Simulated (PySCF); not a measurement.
**C4H5NOSi: density, localisation and related maps**

| atom | x (Å) | y (Å) | z (Å) |
| --- | --- | --- | --- |
| C | -1.4294 | -0.3728 | 1.6351 |
| C | -0.5732 | 0.0979 | 0.7224 |
| C | -0.2193 | 1.4655 | 0.6730 |
| N | 0.0680 | 2.5750 | 0.6341 |
| C | 0.0495 | -0.8169 | -0.2946 |
| O | -0.2280 | -1.9961 | -0.2912 |
| Si | 1.2786 | -0.0709 | -1.5767 |
| H | -1.8935 | 0.2542 | 2.3779 |
| H | -1.6725 | -1.4238 | 1.6367 |
| H | 0.5351 | 0.9450 | -2.3186 |
| H | 2.3708 | 0.5198 | -0.8064 |
| H | 1.7151 | -1.1775 | -2.4177 |

Geometry: GFN2-xTB.

All numbers below come from PBE0/pcSseg-1, SCF density, gas phase, non-relativistic (PySCF 2.14.0).

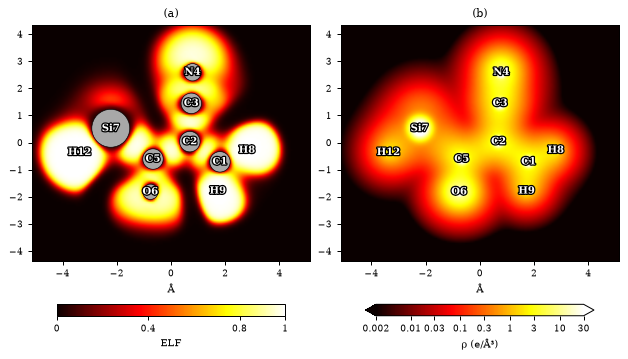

Figure 1. (a) electron localisation function; (b) electron density on the plane of atoms C2, C5 and Si7. Grey discs cover the atomic cores in the ELF map.

**What does the map show?**

The plane passes through C, N, O, Si and H nuclei. C–N (1.15 Å): the density is about 3.5 e/Å³ at the midpoint; the ELF peaks at about 0.85 between the atoms: a multiple bond. C–O (1.21 Å): ρ is about 3.3 e/Å³ halfway; the ELF peaks at about 0.85 between the atoms (a multiple bond). C–C (1.34 Å): the density is about 2.3 e/Å³ at the midpoint; the ELF peaks at about 0.95 between the atoms; a multiple bond. C–Si (1.93 Å): ρ at the midpoint is about 0.91 e/Å³; the ELF peaks at about 1 between the atoms; a shared electron pair. C–H (1.08 Å): ρ is about 2.1 e/Å³ halfway; the ELF climbs to about 1 towards the hydrogen, as it does in any bond to H (an ordinary covalent bond to hydrogen). The ELF also peaks beside O6 and N4, away from the bonds: lone-pair regions.

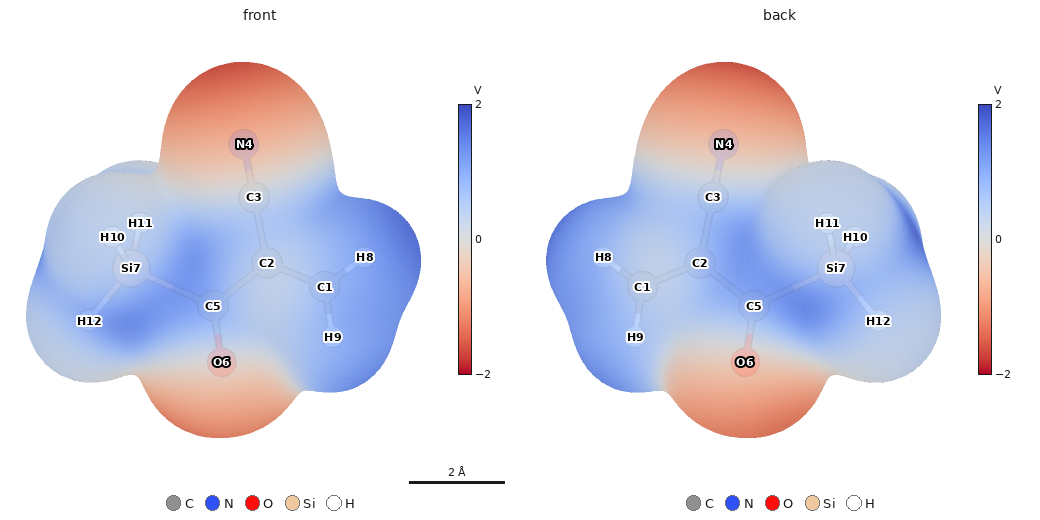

Figure 2. The molecular electrostatic potential painted on the density surface at 0.002 e/bohr³, seen from the front and from behind; red is negative and blue positive.

**Describe the electrostatic potential map.**

The most negative region (about −1.6 V, or −37 kcal/mol for a unit charge) lies over N4, the most positive (about +1.6 V, or +37 kcal/mol for a unit charge) over Si7 and H8. N4 is a likely acceptor of a hydrogen bond.

Run time: the PBE0/pcSseg-1 NMR shielding run behind this (12 atoms in its input) needed 39 s (wall time) on one thread of Arm Neoverse N1, with a peak memory of 0.72 GiB. The host was shared with other jobs, which can slow a run.
